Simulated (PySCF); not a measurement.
## NMR shielding calculation, with input and output: H3S (charge +1)

- system: H3S (sulfonium), charge +1, SMILES [SH3+]
- method: GIAO B3LYP/IGLO-III NMR shielding, non-relativistic, IEF-PCM chloroform (PySCF 2.14.0)

The geometry comes from this level: GFN2-xTB. It belongs to a series of runs on one base structure; here: solvent chloroform; B3LYP/IGLO-III. Figures and captions count atoms from 1; the log counts them from 0 in places.

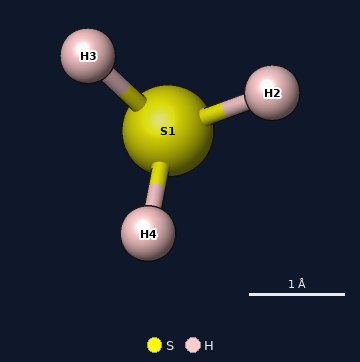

Figure 1. The structure (ball-and-stick view, seen at a tilt; atoms are numbered from 1 in the order of the input).

**Input**
```
{"job": {"kind": "nmr", "xc": "B3LYP", "basis": "IGLO-III", "solvent": "chloroform", "pop": true}, "charge": 1, "multiplicity": 1}
S     -0.001442     0.003962     0.541466
H     -0.554651     0.997481    -0.196270
H      1.146101    -0.016200    -0.179682
H     -0.579774    -0.980470    -0.188369
```

The first line tells a small driver script what to run in PySCF; the rest is the geometry in Å.

Run on 1 CPU thread, shared host.

Launch command:
```bash
OMP_NUM_THREADS=1 python <driver script> task.json out
```

**What the program printed**
```
coarse grid: 3488 points
cycle   1  E = -399.7928249550  dE =  1.536e-01  |g| = 2.239e-01  |ddm| = 1.371e+00
cycle   2  E = -399.7998103825  dE = -6.985e-03  |g| = 1.326e-01  |ddm| = 3.292e-01
cycle   3  E = -399.8024285178  dE = -2.618e-03  |g| = 2.132e-02  |ddm| = 1.073e-01
cycle   4  E = -399.8025011283  dE = -7.261e-05  |g| = 4.881e-03  |ddm| = 1.631e-02
cycle   5  E = -399.8025067999  dE = -5.672e-06  |g| = 5.160e-04  |ddm| = 3.739e-03
final grid: 27864 points
cycle   6  E = -399.8025118492  dE = -8.383e-06  |g| = 2.160e-03  |ddm| = 1.367e-02
cycle   7  E = -399.8025119439  dE = -9.474e-08  |g| = 1.307e-03  |ddm| = 1.620e-03
cycle   8  E = -399.8025121223  dE = -1.784e-07  |g| = 1.577e-04  |ddm| = 8.345e-04
cycle   9  E = -399.8025121285  dE = -6.228e-09  |g| = 2.234e-05  |ddm| = 1.591e-04
cycle  10  E = -399.8025121287  dE = -1.311e-10  |g| = 1.289e-06  |ddm| = 2.113e-05
```

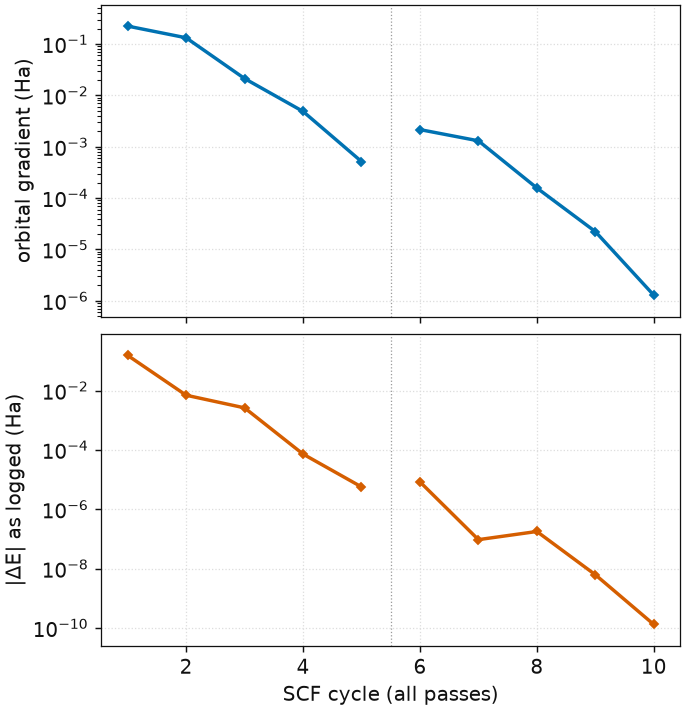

Figure 2. Convergence of the self-consistent field: orbital gradient and size of the energy change against the SCF cycle. The dotted line marks the change from a coarse to the final integration grid. The first 5 cycles use a coarse grid, the final grid takes over at cycle 6, and the field converges after 10 cycles in all.

```
converged SCF energy = -399.8025121287

GIAO shielding tensors (ppm)
atom      isotropic    diamagn.    paramagn.     s11        s22        s33       span
  0 S      622.693    1056.175    -433.481    552.039    657.825    658.217    106.178
  1 H       25.908      26.176      -0.268     20.620     21.077     36.027     15.406
  2 H       25.905      26.170      -0.265     20.617     21.075     36.023     15.406
  3 H       25.919      26.194      -0.275     20.630     21.092     36.034     15.404
```

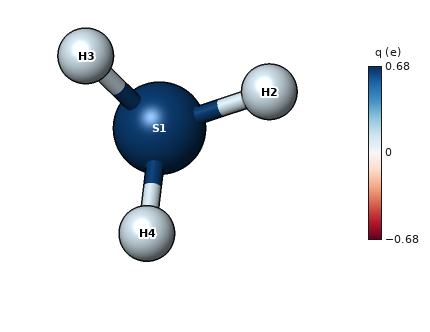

Figure 3. Mulliken charges, as the colour of each atom (ball-and-stick view, seen on its broad side; atoms are numbered from 1 in the order of the input; Mulliken charges depend strongly on the basis). By element: S +0.65 and H +0.12 e.

**Results in brief**

- outcome: converged
- total energy: −399.802512 hartree
- HOMO: −12.96 eV
- LUMO: −2.25 eV
- isotropic shielding, S: 622.7 ppm
- isotropic shielding, H: 25.9 ppm
- wall time: 1.5 s
- peak memory: 0.3 GiB

**Notes**

Settings chosen away from the usual ones: solvent chloroform; B3LYP/IGLO-III.

Hardware used: one thread of Arm Neoverse V2. The machine was shared with other jobs.
